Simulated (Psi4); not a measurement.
# C3H7Cl (1-chloropropane) at wB97X/6-31G(d) (spherical functions)

What is the vertical singlet–triplet gap of C3H7Cl (1-chloropropane) at wB97X/6-31G* (spherical functions)? 

Program for the calculation: Psi4 1.11.

3 further runs of the same task are left out: 1 that didn't finish, 2 set aside as unsound or not needed.

### Step 1. The molecule

C3H7Cl has 11 atoms, charge 0, and is taken as a singlet. As SMILES, `CCCCl`. Geometry: relaxed at PBE0-D4/def2-TZVP. This is one conformer, not always the lowest.

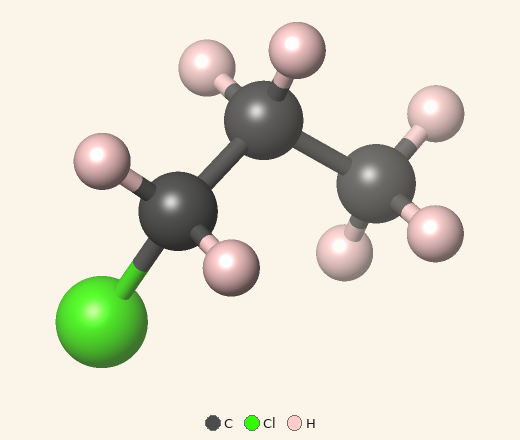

The structure, seen from a chosen angle (carbon dark grey, chlorine green, hydrogen pink).

### Step 2. A single-point energy at wB97X/6-31G(d) (spherical functions)

input.json

```json
{
 "schema_name": "qcschema_input",
 "schema_version": 1,
 "molecule": {
  "schema_name": "qcschema_molecule",
  "schema_version": 2,
  "symbols": ["C", "C", "C", "Cl", "H", "H", "H", "H", "H", "H", "H"],
  "geometry": [-1.53332378, 1.89728503, 0.08050233, -0.25756967, -0.46638441, 1.08394691, 1.83908146, -1.45149864, -0.58675996, 0.6948523, -2.49387157, -3.59388114, -2.41091259, 1.54201652, -1.75177612, -3.00088509, 2.54980746, 1.3751537, -0.17102021, 3.43306545, -0.15722521, -1.64803015, -1.96871668, 1.373075, 0.58751585, -0.08031336, 2.9366344, 2.78073199, -3.07496235, 0.25832556, 3.24277003, 0.00604712, -0.97906711],
  "molecular_charge": 0,
  "molecular_multiplicity": 1,
  "fix_symmetry": "c1",
  "fix_com": true,
  "fix_orientation": true
 },
 "driver": "energy",
 "model": {
  "method": "wb97x",
  "basis": "6-31G*"
 },
 "keywords": {
  "reference": "rks",
  "puream": true,
  "e_convergence": 1e-09,
  "d_convergence": 1e-08,
  "scf_type": "pk",
  "dft_radial_points": 99,
  "dft_spherical_points": 590,
  "scf_properties": ["WIBERG_LOWDIN_INDICES", "MAYER_INDICES", "QUADRUPOLE"]
 }
}
```

Started as:

```bash
$ psi4 --qcschema input.json -n 1 --memory 1600MB
```

stdout:

```text
[...]
  Running in c1 symmetry.
[...]
  Nuclear repulsion =  163.291933843135553
[...]
  Multiplicity = 1
[...]
  Nalpha       = 21
  Nbeta        = 21
[...]
    Number of basis functions: 74
[...]
   @RKS iter   1:  -578.57989959747124   -4.62629e-01   5.79356e-03 DIIS/ADIIS
[...]
   @RKS iter  11:  -578.68485199436191   -8.75389e-12   9.04325e-09 DIIS
[...]
    Orbital Energies [Eh]
    ---------------------
    Doubly Occupied:
       1A   -101.476979     2A    -10.320961     3A    -10.273461
       4A    -10.253510     5A     -9.528845     6A     -7.291143
       7A     -7.280881     8A     -7.280734     9A     -0.991446
      10A     -0.902084    11A     -0.804708    12A     -0.712903
      13A     -0.590269    14A     -0.581479    15A     -0.536007
      16A     -0.505403    17A     -0.471509    18A     -0.461608
      19A     -0.444808    20A     -0.394353    21A     -0.392299
[...]
  @RKS Final Energy:  -578.68485199436191
   => Energetics <=
    Nuclear Repulsion Energy =            163.2919338431355527
    One-Electron Energy =               -1117.8514564384508958
    Two-Electron Energy =                 410.2611335107531545
    DFT Exchange-Correlation Energy =     -34.3864629097998105
    Empirical Dispersion Energy =           0.0000000000000000
    VV10 Nonlocal Energy =                  0.0000000000000000
    Total Energy =                       -578.6848519943619067
[...]
 Multipole Moments:
 ------------------------------------------------------------------------------------
     Multipole            Electronic (a.u.)      Nuclear  (a.u.)        Total (a.u.)
 ------------------------------------------------------------------------------------
 L = 1.  Multiply by 2.5417464519 to convert [e a0] to [Debye]
 Dipole X            :        -11.2940382           11.4817870            0.1877488
 Dipole Y            :         40.4142459          -40.1124607            0.3017852
 Dipole Z            :         55.3663766          -54.5747235            0.7916531
 Magnitude           :                                                    0.8677780
 L = 2.  Multiply by 1.3450342976 to convert [e a0^2] to [Debye ang]
 Quadrupole XX       :       -102.7164225           79.1620675          -23.5543550
 Quadrupole XY       :         79.4553378          -79.4997183           -0.0443805
[...]
```

The result, in JSON:

```text
{
 "driver": "energy",
 "model": {
  "method": "wb97x",
  "basis": "6-31G*"
 },
 "success": true,
 "return_result": -578.6848519943619,
 "properties": {
  "calcinfo_nbasis": 74,
  "calcinfo_nmo": 74,
  "calcinfo_nalpha": 21,
  "calcinfo_nbeta": 21,
  "calcinfo_natom": 11,
  "nuclear_repulsion_energy": 163.29193384313555,
  "return_energy": -578.6848519943619,
  "scf_one_electron_energy": -1117.851456438451,
  "scf_two_electron_energy": 410.26113351075315,
  "scf_xc_energy": -34.38646290979981,
  "scf_dipole_moment": [0.18774878075471513, 0.30178524619571334, 0.791653108527953],
  "scf_total_energy": -578.6848519943619,
  "scf_iterations": 11
 }
}
```

Run time: 49 s. Hardware: 1 thread of Intel Xeon at 2.50GHz (Skylake/Cascade Lake), shared host; peak memory 0.91 GiB.

### Step 3. The triplet

c3h7cl.in

```
memory 1600 MB

molecule geom {
  0 3
  C     -1.53332378     1.89728503     0.08050233
  C     -0.25756967    -0.46638441     1.08394691
  C      1.83908146    -1.45149864    -0.58675996
  Cl     0.69485230    -2.49387157    -3.59388114
  H     -2.41091259     1.54201652    -1.75177612
  H     -3.00088509     2.54980746     1.37515370
  H     -0.17102021     3.43306545    -0.15722521
  H     -1.64803015    -1.96871668     1.37307500
  H      0.58751585    -0.08031336     2.93663440
  H      2.78073199    -3.07496235     0.25832556
  H      3.24277003     0.00604712    -0.97906711
  units bohr
  symmetry c1
  no_reorient
  no_com
}

set basis 6-31G*
set reference uks
set puream true
set e_convergence 1e-09
set d_convergence 1e-08
set scf_type pk
set dft_radial_points 99
set dft_spherical_points 590
set maxiter 200

e, wfn = energy("wb97x", return_wfn=True)
oeprop(wfn, "MAYER_INDICES", "LOWDIN_CHARGES", "MULLIKEN_CHARGES")
print_variables()
```

Started as:

```bash
$ psi4 -i c3h7cl.in -o c3h7cl.out -n 1
```

c3h7cl.out (excerpt; [...] marks lines left out):

```text
[...]
  Running in c1 symmetry.
[...]
  Nuclear repulsion =  163.291933843135553
[...]
  Multiplicity = 3
[...]
  Nalpha       = 22
  Nbeta        = 20
[...]
    Number of basis functions: 74
[...]
   @UKS iter   1:  -578.27635573458076   -1.59085e-01   6.69876e-03 ADIIS/DIIS
[...]
   @UKS iter  23:  -578.41934839273529   -3.97904e-12   4.81862e-09 DIIS
[...]
   @S^2 Observed:                2.004735159E+00
[...]
  @UKS Final Energy:  -578.41934839273529
   => Energetics <=
    Nuclear Repulsion Energy =            163.2919338431355527
    One-Electron Energy =               -1117.1817870258616949
    Two-Electron Energy =                 409.8685979584652159
    DFT Exchange-Correlation Energy =     -34.3980931684743325
    Empirical Dispersion Energy =           0.0000000000000000
    VV10 Nonlocal Energy =                  0.0000000000000000
    Total Energy =                       -578.4193483927352872
[...]
 Multipole Moments:
 ------------------------------------------------------------------------------------
     Multipole            Electronic (a.u.)      Nuclear  (a.u.)        Total (a.u.)
 ------------------------------------------------------------------------------------
 L = 1.  Multiply by 2.5417464519 to convert [e a0] to [Debye]
 Dipole X            :        -11.3687026           11.4817870            0.1130844
 Dipole Y            :         40.1919101          -40.1124607            0.0794495
 Dipole Z            :         54.8240160          -54.5747235            0.2492925
 Magnitude           :                                                    0.2850387
[...]
  Mulliken Charges: (a.u.)
   Center  Symbol    Alpha    Beta     Spin     Total
       1     C     3.24746  3.23324  0.01422 -0.48070
       2     C     3.11880  3.14278 -0.02398 -0.26159
       3     C     3.63955  2.96074  0.67881 -0.60029
       4    CL     9.02895  7.78832  1.24064  0.18273
       5     H     0.41954  0.42091 -0.00138  0.15955
       6     H     0.41672  0.41819 -0.00147  0.16510
       7     H     0.42279  0.42347 -0.00068  0.15374
       8     H     0.43452  0.42217  0.01235  0.14331
       9     H     0.42782  0.41609  0.01173  0.15608
      10     H     0.42029  0.38479  0.03550  0.19493
      11     H     0.42356  0.38930  0.03427  0.18714
[...]
```

It took 2.2 min on 1 thread of Intel Xeon at 2.50GHz (Skylake/Cascade Lake), shared host; peak memory 0.91 GiB.

### Step 4. Outcome

Level: wB97X/6-31G* (spherical functions).

```
                                        quantity          value
                           singlet: total energy  -578.68485 Eh
                          singlet: dipole moment         2.21 D
                            singlet: HOMO energy      -10.68 eV
                            singlet: LUMO energy        3.66 eV
                          singlet: HOMO–LUMO gap       14.34 eV
                           triplet: total energy  -578.41935 Eh
                          triplet: dipole moment         0.72 D
     triplet: HOMO energy (highest over α and β)       -3.66 eV
                                   triplet: ⟨S²⟩          2.005
vertical energy of the triplet above the singlet       7.225 eV
```

**Reading.** At this shape the triplet lies 7.22 eV (167 kcal/mol) above the singlet. Mulliken charges (triplet) run from -0.60 on C3 to +0.19 on H10; they depend strongly on the basis.
